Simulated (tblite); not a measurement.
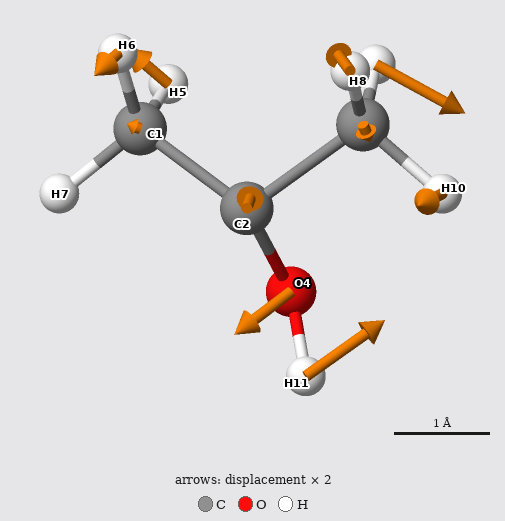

A relaxation of C₃H₇O (multiplicity 2). The starting structure is drawn; orange arrows show the displacements, 2 times their true length. The two geometries are superimposed by the best rigid fit.

The picture is a ball-and-stick view, seen at a tilt.

All numbers below come from GFN2-xTB geometry optimisation, gas phase in tblite. 

Atoms of which element are displaced furthest, and by how much?

Answer. Hydrogen: up to 0.54 Å, against 0.39 Å for oxygen.

What happened in the run?

Answer. The energy falls by 16.2 kcal/mol in 70 geometry steps. The largest move after the best rigid fit is that of an H atom, 0.54 Å. By element the largest moves are H 0.54 Å, O 0.39 Å, C 0.24 Å. Some distances before and after: C–C 1.545 → 1.488 Å, C–C 1.518 → 1.486 Å, C–O 1.406 → 1.384 Å, C–H 1.107 → 1.087 Å. Among the angles between lasting bonds that change: C–C–O 104.4° → 118.7°, C–C–C 110.7° → 121.3°, C–C–H 104.0° → 112.4°. The run took 0.15 s on 1 thread of Arm Neoverse V2, with other jobs on the host.
